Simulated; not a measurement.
# Nudged elastic band of CH₆BNSi

- system: CH₆BNSi
- method: UKS B3LYP-D4/cc-pVDZ

It belongs to a series of runs on one base structure; here: band between the two ends. Figures and captions count atoms from 1; the log counts them from 0 in places.

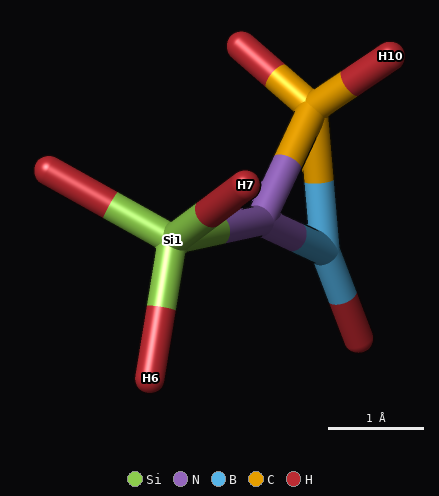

**Figure 1.** The starting structure (stick view, seen at a tilt; atoms are numbered from 1 in the order of the input). Bond lengths as drawn: B–C 1.55 Å, B–H 1.19 Å, B–N 1.37 Å, C–H 1.10 Å, C–N 1.51 Å, H–Si 1.49 to 1.50 Å and N–Si 1.75 Å.

Key numbers

| quantity | value |
| --- | --- |
| outcome | converged |
| highest image above the start | 3.297 eV |
| highest image above the end | 2.551 eV |
| hardware | 2 threads of Intel Xeon (Sapphire Rapids), 16 GiB of memory available, shared host |
| wall time | 3.1 min (CPU time 5.9 min) |
| peak memory | 0.27 GiB |

Remarks

Whether the highest image is a saddle point, and of what order, was not checked.

Input file
```yaml
crystal:
  periodic: [false, false, false]
  atoms:
    - { symbol: Si, position_ang: [0.305833, 1.489903, 0.418242] }
    - { symbol: "N", position_ang: [-0.177605, -0.177834, 0.183776] }
    - { symbol: B, position_ang: [-0.783196, -1.382117, 0.405867] }
    - { symbol: C, position_ang: [0.101353, -1.238133, -0.861422] }
    - { symbol: H, position_ang: [-0.136306, 2.306998, -0.754182] }
    - { symbol: H, position_ang: [-0.329474, 1.994936, 1.671608] }
    - { symbol: H, position_ang: [1.796011, 1.568138, 0.523329] }
    - { symbol: H, position_ang: [-1.497632, -1.957724, 1.162551] }
    - { symbol: H, position_ang: [-0.331332, -1.047824, -1.853241] }
    - { symbol: H, position_ang: [1.135549, -1.607642, -0.893728] }
magnetization:
  spin_polarized: true
basis:
  gaussian: { orbitals: cc-pVDZ }
hamiltonian:
  xc: b3lyp
  dispersion: d4
neb:
  order_check: false
  images: 5
  f_tol: 0.05
  max_iterations: 60
  final_atoms:
    - { symbol: Si, position_ang: [0.99118036, 1.41182592, 0.63493714] }
    - { symbol: "N", position_ang: [-0.21231408, 0.52305623, -0.51045835] }
    - { symbol: B, position_ang: [-0.19005331, -0.61992763, 0.56889749] }
    - { symbol: C, position_ang: [0.26672737, -0.830934, -0.91690638] }
    - { symbol: H, position_ang: [-1.11973606, 0.84347175, -0.83656519] }
    - { symbol: H, position_ang: [-0.1579509, 2.060558, 1.43077953] }
    - { symbol: H, position_ang: [0.78047048, -0.28586015, 1.34854621] }
    - { symbol: H, position_ang: [-1.18392895, -0.98385436, 1.12771799] }
    - { symbol: H, position_ang: [-0.40807988, -1.3349326, -1.61436228] }
    - { symbol: H, position_ang: [1.31688597, -0.83470216, -1.22978615] }
  initial_path:
    images:
      - { positions_ang: [[0.305833, 1.489903, 0.418242], [-0.177605, -0.177834, 0.183776], [-0.783196, -1.382117, 0.405867], [0.101353, -1.238133, -0.861422], [-0.136306, 2.306998, -0.754182], [-0.329474, 1.994936, 1.671608], [1.796011, 1.568138, 0.523329], [-1.497632, -1.957724, 1.162551], [-0.331332, -1.047824, -1.853241], [1.135549, -1.607642, -0.893728]] }
      - { positions_ang: [[0.36873204, 1.447364, 0.42000743], [-0.33753316, -0.04417398, -0.00278043], [-0.72885278, -1.28274397, 0.42746373], [0.11192074, -1.11987243, -0.88009708], [-0.16517621, 2.01511398, -0.730225], [-0.3123686, 2.04781061, 1.60032428], [1.74623562, 1.29434785, 0.68863023], [-1.36174941, -1.91319795, 1.1817779], [-0.38486113, -1.15200423, -1.80372023], [1.14685388, -1.34394289, -0.89858082]] }
      - { positions_ang: [[0.43163108, 1.40482501, 0.42177286], [-0.49746131, 0.08948604, -0.18933687], [-0.67450955, -1.18337094, 0.44906046], [0.12248848, -1.00161186, -0.89877217], [-0.19404642, 1.72322997, -0.706268], [-0.2952632, 2.10068522, 1.52904057], [1.69646025, 1.0205577, 0.85393146], [-1.22586682, -1.8686719, 1.2010048], [-0.43839026, -1.25618446, -1.75419947], [1.15815876, -1.08024377, -0.90343365]] }
      - { positions_ang: [[0.49453012, 1.36228601, 0.42353829], [-0.65738947, 0.22314605, -0.3758933], [-0.62016633, -1.08399791, 0.47065719], [0.13305622, -0.88335129, -0.91744725], [-0.22291663, 1.43134595, -0.68231101], [-0.2781578, 2.15355983, 1.45775685], [1.64668487, 0.74676756, 1.01923269], [-1.08998423, -1.82414586, 1.22023171], [-0.4919194, -1.36036469, -1.7046787], [1.16946364, -0.81654466, -0.90828647]] }
      - { positions_ang: [[0.6600802, 1.37879931, 0.49400458], [-0.50903101, 0.32311611, -0.42074832], [-0.47679532, -0.92930782, 0.50340395], [0.17761327, -0.86587886, -0.91726696], [-0.52185644, 1.23538789, -0.73372907], [-0.23808883, 2.12255922, 1.44876441], [1.35794674, 0.40255832, 1.12900386], [-1.12129914, -1.54404869, 1.1893938], [-0.46397289, -1.35188733, -1.67457323], [1.21860442, -0.82259716, -1.01545303]] }
      - { positions_ang: [[0.82563028, 1.39531261, 0.56447086], [-0.36067254, 0.42308617, -0.46560334], [-0.33342432, -0.77461772, 0.53615072], [0.22217032, -0.84840643, -0.91708667], [-0.82079625, 1.03942982, -0.78514713], [-0.19801987, 2.09155861, 1.43977197], [1.06920861, 0.05834909, 1.23877504], [-1.15261405, -1.26395152, 1.15855589], [-0.43602639, -1.34340996, -1.64446776], [1.2677452, -0.82864966, -1.12261959]] }
      - { positions_ang: [[0.99118036, 1.41182592, 0.63493714], [-0.21231408, 0.52305623, -0.51045835], [-0.19005331, -0.61992763, 0.56889749], [0.26672737, -0.830934, -0.91690638], [-1.11973606, 0.84347175, -0.83656519], [-0.1579509, 2.060558, 1.43077953], [0.78047048, -0.28586015, 1.34854621], [-1.18392895, -0.98385436, 1.12771799], [-0.40807988, -1.3349326, -1.61436228], [1.31688597, -0.83470216, -1.22978615]] }
```

Launch command:
```bash
dft run input.yaml --threads 2 --pin off --max-ram 3072MiB --backend cpu --events-out ev --progress --plain --runs-dir out
```

Log
```
Engine: dft, x86_64-unknown-linux-gnu
Functional definition: B3LYP
  parameter a0 = 0.2
  parameter ax = 0.72
  parameter ac = 0.81
  exchange = (1 - a0 - ax)*slater_x + ax*b88_x + a0*exact_x
  correlation = (1 - ac)*vwn_rpa_c + ac*lyp_c
975 factors; integrals over basis functions are off by at most 4.1e-4 eV
mean field evaluation 1: about -11172.8873 eV, gradient 3.6e1 eV
mean field evaluation 2: about -11161.6608 eV, gradient 6.0e1 eV
mean field evaluation 4: about -11178.8683 eV, gradient 4.0e0 eV
mean field evaluation 8: about -11178.9839 eV, gradient 4.0e-2 eV
mean field -11178.98392079 eV, -410.8200817015 hartree, gradient 6.9e-5 eV, S^2 0.000000; 0 other end points of the search recorded, 0 dependent functions left out
the calculation of the forces begins
reference -11178.98419171 eV, -410.8200916578 hartree; 19, 19 occupied and 71, 71 virtual orbitals, 975 factors
975 factors; integrals over basis functions are off by at most 9.3e-4 eV
mean field evaluation 16: about -11172.0334 eV, gradient 3.5e1 eV
mean field -11178.18658046 eV, -410.7907799848 hartree, gradient 6.4e-5 eV, S^2 0.000000; 0 other end points of the search recorded, 0 dependent functions left out
[... from here on the field's lines of each further geometry are left out, up to the last ...]
NEB iter   1: max|band force component| = 1.135e1 eV/Å  barrier→ = 5.1596 eV  barrier← = 4.4144 eV  Δτ_max = 0.2000 Å  (213 SCF iters)
NEB iter   2: max|band force component| = 3.157e0 eV/Å  barrier→ = 3.8082 eV  barrier← = 3.0630 eV  Δτ_max = 0.1998 Å  (157 SCF iters)
NEB iter   3: max|band force component| = 1.409e0 eV/Å  barrier→ = 3.1819 eV  barrier← = 2.4367 eV  Δτ_max = 0.1742 Å  (154 SCF iters)
NEB iter   4: max|band force component| = 5.380e-1 eV/Å  barrier→ = 2.9081 eV  barrier← = 2.1629 eV  Δτ_max = 0.0802 Å  (157 SCF iters)
NEB iter   5: max|band force component| = 1.787e0 eV/Å  barrier→ = 2.8279 eV  barrier← = 2.0828 eV  CI = image 3  Δτ_max = 0.1973 Å  (160 SCF iters)
NEB iter   6: max|band force component| = 7.724e-1 eV/Å  barrier→ = 3.3326 eV  barrier← = 2.5875 eV  CI = image 3  Δτ_max = 0.1254 Å  (157 SCF iters)
NEB iter   7: max|band force component| = 3.355e-1 eV/Å  barrier→ = 3.3381 eV  barrier← = 2.5929 eV  CI = image 3  Δτ_max = 0.0447 Å  (161 SCF iters)
NEB iter   8: max|band force component| = 2.604e-1 eV/Å  barrier→ = 3.3217 eV  barrier← = 2.5766 eV  CI = image 3  Δτ_max = 0.0950 Å  (154 SCF iters)
NEB iter   9: max|band force component| = 1.401e-1 eV/Å  barrier→ = 3.3054 eV  barrier← = 2.5603 eV  CI = image 3  Δτ_max = 0.0396 Å  (159 SCF iters)
NEB iter  10: max|band force component| = 1.179e-1 eV/Å  barrier→ = 3.3015 eV  barrier← = 2.5563 eV  CI = image 3  Δτ_max = 0.0552 Å  (162 SCF iters)
NEB iter  11: max|band force component| = 1.002e-1 eV/Å  barrier→ = 3.2993 eV  barrier← = 2.5542 eV  CI = image 3  Δτ_max = 0.0224 Å  (160 SCF iters)
NEB iter  12: max|band force component| = 1.061e-1 eV/Å  barrier→ = 3.2986 eV  barrier← = 2.5534 eV  CI = image 3  Δτ_max = 0.0112 Å  (136 SCF iters)
NEB iter  13: max|band force component| = 4.657e-2 eV/Å  barrier→ = 3.2980 eV  barrier← = 2.5529 eV  CI = image 3  Δτ_max = 0.0225 Å  (132 SCF iters)
NEB iter  14: max|band force component| = 7.158e-2 eV/Å  barrier→ = 3.2975 eV  barrier← = 2.5523 eV  CI = image 3  Δτ_max = 0.0112 Å  (34 SCF iters)
NEB iter  15: max|band force component| = 3.721e-2 eV/Å  barrier→ = 3.2972 eV  barrier← = 2.5520 eV  CI = image 3  Δτ_max = 0.0112 Å  (130 SCF iters)
NEB iter  16: max|band force component| = 5.352e-2 eV/Å  barrier→ = 3.2970 eV  barrier← = 2.5518 eV  CI = image 3  Δτ_max = 0.0225 Å  (28 SCF iters)
NEB iter  17: max|band force component| = 5.272e-2 eV/Å  barrier→ = 3.2968 eV  barrier← = 2.5516 eV  CI = image 3  Δτ_max = 0.0225 Å  (147 SCF iters)
the calculation of the forces begins
reference -11177.60028770 eV, -410.7692341232 hartree; 19, 19 occupied and 71, 71 virtual orbitals, 975 factors
977 factors; integrals over basis functions are off by at most 1.1e-3 eV
mean field evaluation 704: about -11175.0648 eV, gradient 1.0e1 eV
mean field -11175.66463486 eV, -410.6981001934 hartree, gradient 1.3e-5 eV, S^2 0.000000; 1 other end points of the search recorded, 0 dependent functions left out
the calculation of the forces begins
reference -11175.66487850 eV, -410.6981091471 hartree; 19, 19 occupied and 71, 71 virtual orbitals, 977 factors
NEB iter  18: max|band force component| = 4.047e-2 eV/Å  barrier→ = 3.2967 eV  barrier← = 2.5515 eV  CI = image 3  Δτ_max = 0.0000 Å  (285 SCF iters)
```

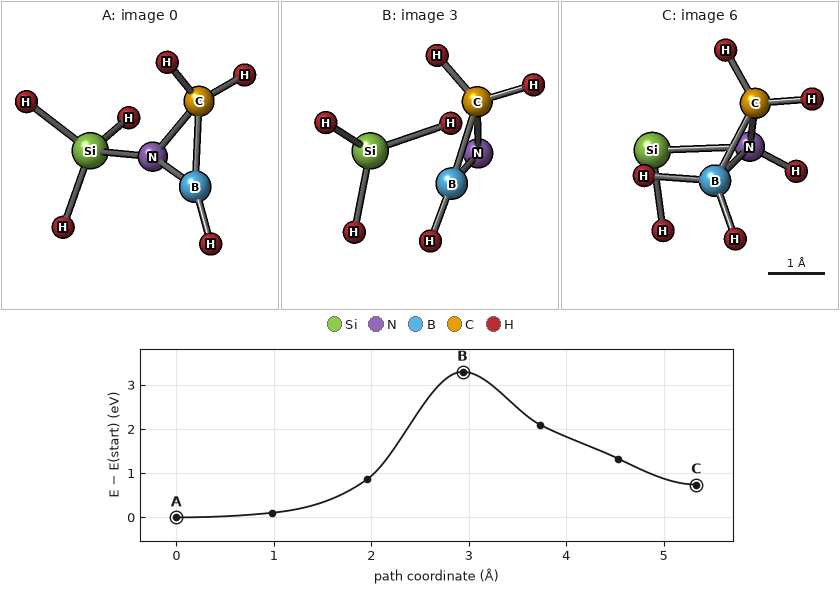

**Figure 2.** Images of the last band (counted from 0; ball-and-stick, seen at a tilt) above the energy along the path; the line is a cubic interpolation that uses the forces. The highest image is number 3, 3.297 eV above the start and 2.552 eV above the end (the climbing image); the end lies 0.745 eV above the start. The path is 5.33 Å long. The band converged in 18 iterations.

```
Total energy: -11175.98262986 eV, -410.7097862943 hartree
Atom 0 at     0.466129     1.485254     0.579676 Å, force     0.001773    -0.000350    -0.000457 eV/Å
Atom 1 at    -0.758682     0.172121    -0.539532 Å, force    -0.000539    -0.001160    -0.002700 eV/Å
Atom 2 at    -0.592942    -0.871686     0.395069 Å, force     0.003106    -0.001763     0.002326 eV/Å
Atom 3 at     0.120261    -1.010556    -0.964409 Å, force    -0.010415     0.006235     0.003438 eV/Å
Atom 4 at    -0.254162     1.457458    -0.818324 Å, force     0.000909    -0.003384    -0.000698 eV/Å
Atom 5 at    -0.388701     1.731913     1.785762 Å, force    -0.000484    -0.000461    -0.000520 eV/Å
Atom 6 at     1.581450     0.557831     0.971385 Å, force    -0.000400    -0.000200     0.000895 eV/Å
Atom 7 at    -0.971066    -1.193676     1.475481 Å, force     0.000361     0.000173    -0.001291 eV/Å
Atom 8 at    -0.315724    -1.559460    -1.806684 Å, force     0.002204     0.000171    -0.000441 eV/Å
Atom 9 at     1.196637    -0.820499    -1.075625 Å, force     0.003485     0.000737    -0.000552 eV/Å
Dipole moment:     0.140345     0.050872     0.035088 e Å
this run last wrote the band of iteration 18 to [file]; this run last wrote the band within `neb.f_tol` of iteration 15 to [file]
```

The last band as extended XYZ (Å, eV, eV/Å)
```
10
Properties=species:S:1:pos:R:3:forces:R:3 image=0 energy=-11179.27908
Si    0.3058    1.4899    0.4182   -0.0010  -0.0022  -0.0003
N    -0.1776   -0.1778    0.1838    0.0029   0.0054  -0.0051
B    -0.7832   -1.3821    0.4059    0.0047  -0.0024  -0.0015
C     0.1014   -1.2381   -0.8614   -0.0060  -0.0071   0.0045
H    -0.1363    2.3070   -0.7542    0.0000  -0.0003   0.0007
H    -0.3295    1.9949    1.6716    0.0005  -0.0002  -0.0003
H     1.7960    1.5681    0.5233   -0.0008  -0.0003  -0.0004
H    -1.4976   -1.9577    1.1626   -0.0007   0.0002  -0.0012
H    -0.3313   -1.0478   -1.8532    0.0027   0.0038   0.0026
H     1.1355   -1.6076   -0.8937   -0.0023   0.0032   0.0011
10
Properties=species:S:1:pos:R:3:forces:R:3 image=1 energy=-11179.17504
Si    0.2543    1.4495    0.3990    0.0038   0.0302  -0.0106
N    -0.4954   -0.0620   -0.0717    0.0742  -0.0333   0.0670
B    -0.7162   -1.3210    0.4276   -0.0187  -0.0399  -0.0107
C     0.0485   -1.2002   -0.9139   -0.0094  -0.0207   0.0052
H     0.1906    2.4150   -0.7357    0.0151   0.0823   0.0135
H    -0.4572    1.9683    1.6048   -0.0096   0.0462  -0.0282
H     1.6841    1.1563    0.7386    0.0344   0.1144  -0.0331
H    -1.1398   -1.8592    1.3972   -0.0560  -0.1269  -0.0118
H    -0.4310   -1.3209   -1.8923   -0.0259   0.0514  -0.0120
H     1.1451   -1.2771   -0.9507   -0.0080  -0.1037   0.0207
10
Properties=species:S:1:pos:R:3:forces:R:3 image=2 energy=-11178.41552
Si    0.2335    1.3207    0.4434   -0.4628  -0.3253  -0.2978
N    -0.7377    0.0359   -0.3155    0.0679  -0.2850   0.4418
B    -0.6492   -1.1276    0.4172   -0.1326  -0.5093   0.0758
C     0.0859   -1.0936   -0.9416   -0.0817  -0.1549   0.0492
H     0.1428    2.1035   -0.7894    0.7980   1.2720   0.0439
H    -0.4229    1.8166    1.6931   -0.0577   0.1912  -0.2057
H     1.5686    0.7406    0.8512   -0.0349   0.3644  -0.2369
H    -0.9538   -1.4242    1.5237    0.0477  -0.4372   0.1031
H    -0.3528   -1.5120   -1.8514   -0.0817   0.0759  -0.0732
H     1.1688   -0.9112   -1.0280   -0.0620  -0.1918   0.0998
10
Properties=species:S:1:pos:R:3:forces:R:3 image=3 energy=-11175.98239
Si    0.4661    1.4853    0.5797    0.0018  -0.0003  -0.0005
N    -0.7587    0.1721   -0.5395   -0.0005  -0.0012  -0.0027
B    -0.5929   -0.8717    0.3951    0.0031  -0.0018   0.0023
C     0.1203   -1.0106   -0.9644   -0.0104   0.0062   0.0034
H    -0.2542    1.4575   -0.8183    0.0009  -0.0034  -0.0007
H    -0.3887    1.7319    1.7858   -0.0005  -0.0005  -0.0005
H     1.5815    0.5578    0.9714   -0.0004  -0.0002   0.0009
H    -0.9711   -1.1937    1.4755    0.0004   0.0002  -0.0013
H    -0.3157   -1.5595   -1.8067    0.0022   0.0002  -0.0004
H     1.1966   -0.8205   -1.0756    0.0035   0.0007  -0.0006
10
Properties=species:S:1:pos:R:3:forces:R:3 image=4 energy=-11177.18304
Si    0.7133    1.5781    0.6416    0.3787   0.1634   0.1060
N    -0.4999    0.3333   -0.5211    0.4158   0.2784   0.0694
B    -0.5925   -0.7462    0.3947    0.0777   0.1605  -0.0150
C     0.1573   -0.9510   -0.9510    0.0753   0.1125   0.0177
H    -0.7231    1.1710   -1.0484   -0.9114  -0.4988  -0.3939
H    -0.3167    1.6502    1.7774    0.0960  -0.1582   0.0071
H     1.5439    0.3982    1.1271   -0.0854  -0.2249   0.2440
H    -1.0970   -1.1115    1.4033   -0.1135   0.0910  -0.0916
H    -0.3470   -1.4797   -1.7729   -0.0243   0.1346   0.0495
H     1.2450   -0.8937   -1.0479    0.0912  -0.0585   0.0066
10
Properties=species:S:1:pos:R:3:forces:R:3 image=5 energy=-11177.94923
Si    0.8672    1.4906    0.6537    0.1600  -0.0907   0.0167
N    -0.3194    0.4758   -0.5254    0.2302   0.1452   0.0024
B    -0.3511   -0.6071    0.4968    0.4055   0.1852   0.1546
C     0.2146   -0.8794   -0.9242    0.1168   0.1402   0.0360
H    -0.9768    1.0062   -1.0825   -0.4784  -0.2812  -0.0348
H    -0.2616    1.7445    1.6761    0.0346   0.1281  -0.1382
H     1.1313    0.0123    1.1851   -0.6101  -0.4951   0.0588
H    -1.1162   -0.9963    1.3259    0.0705   0.1007  -0.0931
H    -0.3938   -1.3997   -1.6768   -0.0259   0.1041   0.1465
H     1.2888   -0.8982   -1.1258    0.0968   0.0636  -0.1489
10
Properties=species:S:1:pos:R:3:forces:R:3 image=6 energy=-11178.53391
Si    0.9912    1.4118    0.6349    0.0000   0.0028   0.0039
N    -0.2123    0.5231   -0.5105   -0.0009   0.0112  -0.0167
B    -0.1901   -0.6199    0.5689   -0.0123  -0.0096   0.0060
C     0.2667   -0.8309   -0.9169    0.0036   0.0014   0.0012
H    -1.1197    0.8435   -0.8366    0.0024  -0.0019   0.0018
H    -0.1580    2.0606    1.4308   -0.0021   0.0001  -0.0026
H     0.7805   -0.2859    1.3485    0.0109  -0.0067   0.0039
H    -1.1839   -0.9839    1.1277    0.0009   0.0018   0.0010
H    -0.4081   -1.3349   -1.6144    0.0006  -0.0006   0.0031
H     1.3169   -0.8347   -1.2298   -0.0031   0.0015  -0.0016
```
